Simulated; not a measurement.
# Calculations on AlSiNH6O

Part 1: Relaxation

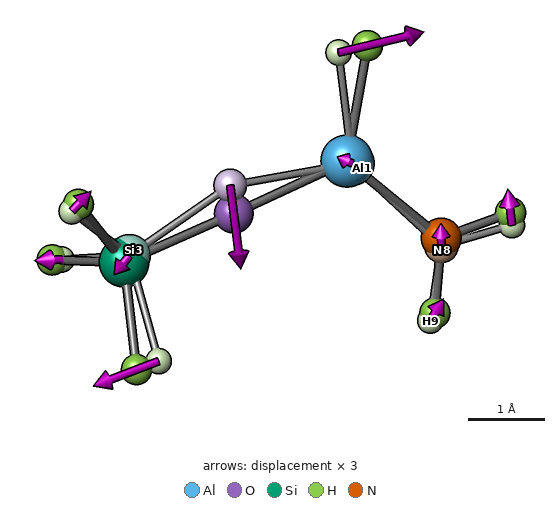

A relaxation of AlSiNH$_{6}$O. The starting structure is drawn faded, the final one solid; purple arrows show the displacements, 3 times their true length. The two geometries are superimposed by the best rigid fit.

The picture is a ball-and-stick view, seen from a free direction.

The run was meant to prepare an end point of a later path (reaction) calculation, from a guessed geometry; whether the relaxed structure still is that end point isn't judged here.

Method: RKS B3LYP/def2-SVP. Settings: no spin polarisation; force threshold 0.03 eV/Å; at most 50 steps.

> What happened in the run?

The largest move after the best rigid fit is that of an H atom, 0.42 Å. By element the largest moves are H 0.42 Å, O 0.39 Å, Si 0.12 Å, N 0.11 Å, Al 0.08 Å. Some distances before and after: Al–H 1.540 → 1.573 Å, Al–O 1.736 → 1.705 Å, O–Si 1.654 → 1.646 Å, Al–N 1.765 → 1.769 Å. Among the angles between lasting bonds that change: O–Al–H 87.6° → 120.5°, Al–O–Si 154.9° → 178.7°, H–Al–N 141.6° → 120.3°. The energy falls by 14.1 kcal/mol in 10 geometry steps. Largest force component: 1.5 eV/Å at the start, 0.0078 eV/Å at the end. The forces were under the threshold at step 7 (counted from 0), but the run went on from there. The run took 42 s on 2 threads of Arm Neoverse N1 (shared host), peak memory 0.18 GiB.

Part 2: Relaxation

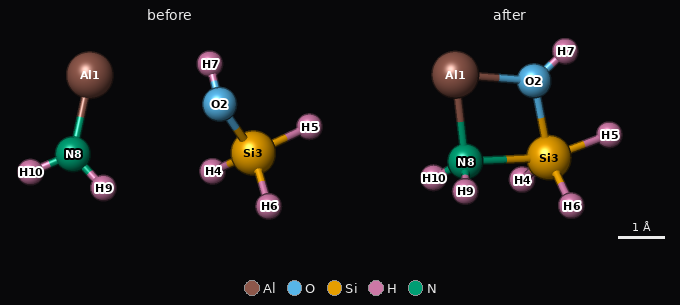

The structure of AlSiNH6O before (left) and after (right) a relaxation, at one scale.

A ball-and-stick model, seen at a tilt.

The run was meant to prepare an end point of a later path (reaction) calculation, from a guessed geometry; whether the relaxed structure still is that end point isn't judged here.

These are results of RKS B3LYP/def2-SVP, not measurements.

The input:
```yaml
crystal:
  periodic: [false, false, false]
  atoms:
    - { symbol: Al, position_ang: [0.166624, -0.059322, -1.535471] }
    - { symbol: O, position_ang: [0.714162, 0.214182, 1.373692] }
    - { symbol: Si, position_ang: [0.010927, -0.566873, 2.684846] }
    - { symbol: H, position_ang: [-0.727009, -1.795786, 2.272311] }
    - { symbol: H, position_ang: [1.037485, -0.941495, 3.701782] }
    - { symbol: H, position_ang: [-0.936604, 0.415505, 3.270866] }
    - { symbol: H, position_ang: [1.447934, -0.246341, 0.906384] }
    - { symbol: "N", position_ang: [-1.588751, 0.254895, -1.247895] }
    - { symbol: H, position_ang: [-2.008991, 0.59112, -0.379991] }
    - { symbol: H, position_ang: [-2.327078, 0.153415, -1.947223] }
basis:
  gaussian: { orbitals: def2-SVP }
hamiltonian:
  xc: b3lyp
relax:
  f_tol: 0.03
  max_steps: 50
output:
  orbitals: {}
```

Launched with:
```bash
dft run input.yaml --threads 2 --pin off --max-ram 3072MiB --backend cpu --events-out ev --progress --plain --runs-dir out
```

Summarise the run.

Answer. The energy falls by 11.8 kcal/mol in 18 accepted moves (19 points after the start). Largest force component: 0.58 eV/Å at the start, 0.019 eV/Å at the end. The line search rejected the trial step at point 14 of the run, counted from 0. The largest move after the best rigid fit is that of H10, 1.81 Å. Largest moves by element: H 1.81 Å, N 1.26 Å, Si 1.04 Å, O 0.79 Å, Al 0.65 Å. Near-neighbour distances that change, for instance: Si3–N8 4.324 → 2.056 Å, Al1–Si3 4.254 → 3.120 Å, Al1–O2 2.973 → 1.943 Å, Al1–N8 1.806 → 2.013 Å. New bonds form, among them: Al1–O2 (2.97 → 1.94 Å), Si3–N8 (4.32 → 2.06 Å). Among the angles between lasting bonds that change: O2–Si3–H5 111.1° → 87.8°, O2–Si3–H6 105.5° → 121.5°, Al1–N8–H9 126.3° → 114.5°. The run took 82 s on 2 threads of Arm Neoverse N1, on a shared host, peak memory 0.18 GiB.

Limits of the set-up: the start holds two separate molecules, 2.8 Å apart at their closest, whose relative position is a soft coordinate and is computed without a dispersion correction.

Part 3: Path

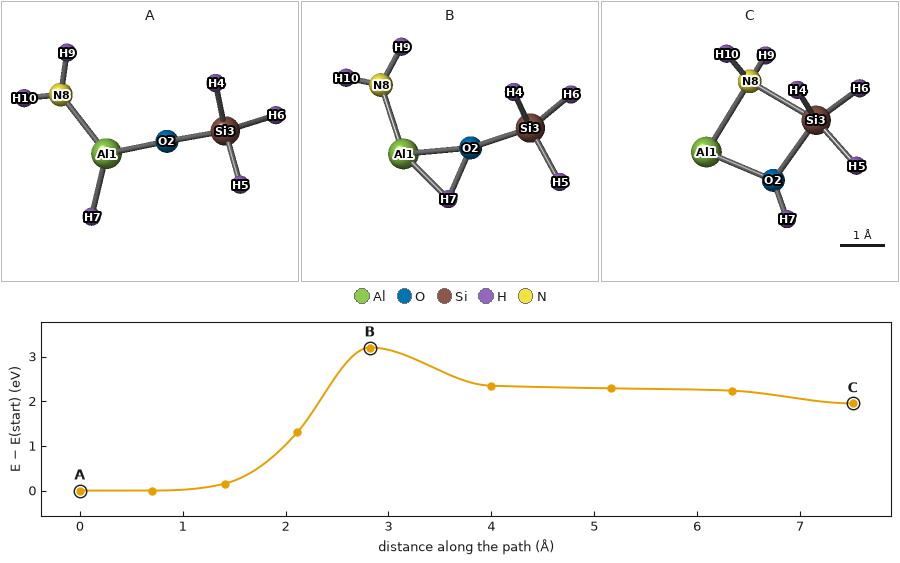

A search for the minimum-energy path of AlSiNH6O by the nudged elastic band. Images are numbered from 0 (start) to 8 (end). Frames A to C are images 0, 4, 8. A ball-and-stick model, seen at a tilt.

The calculation used an electronic-structure code, RKS B3LYP/def2-SVP. Run with 7 movable images; climbing image; force threshold 0.05 eV/Å; iteration limit 60; starting path through a guess of the saddle point.

Question: What happens along the path, and what is the barrier?

Answer: Forward barrier 3.20 eV, backward barrier 1.25 eV, with image 4 at the top; the reaction energy is +1.95 eV. Breaking: Al1–H7 (1.57 → 1.72 at the top → 2.69 Å). Forming: O2–H7 (2.85 → 1.30 at the top → 0.97 Å), Si3–N8 (4.50 → 4.42 at the top → 2.06 Å). The band converged in 29 iterations. The largest component of the band force went from 91 to 0.034 eV/Å. The climbing image converged on the top of the path. Its vibrational analysis gives 2 imaginary modes over 30i cm⁻¹, so it isn't confirmed as a transition state.
